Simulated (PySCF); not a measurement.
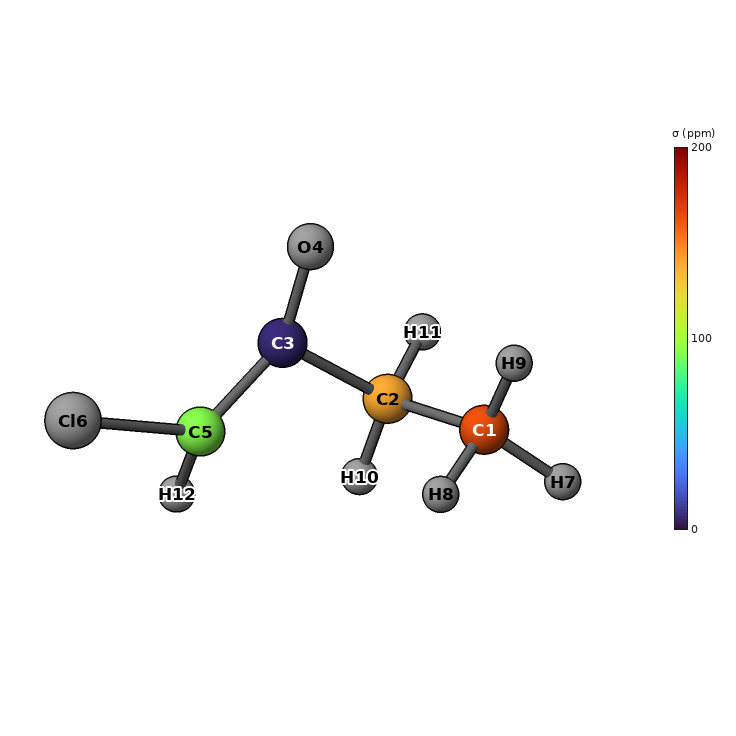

Atoms are coloured by their isotropic NMR shieldings (C only, the others grey). The species has charge −1 and is a spin singlet. Geometry: a distorted geometry made from a computed GFN2-xTB structure, not a minimum. Level of theory: GIAO PBE0/pcSseg-1 NMR shielding, non-relativistic, gas phase (PySCF 2.14.0).

> Which C atom is the most shielded (lowest chemical shift)?

C1 (162.7 ppm).

> Which C atom is the least shielded (highest chemical shift)?

C3 (7.6 ppm).

> How wide is the range of C shifts?

155.1 ppm.

Give the isotropic NMR shieldings of the C atoms atom by atom.

```csv
atom,σ (ppm)
C1,162.7
C2,138.6
C3,7.6
C5,93.6
```

Timing: the PBE0/pcSseg-1 NMR shielding run behind this (12 atoms in its input) needed 14 s of wall time on one thread (processor not recorded).
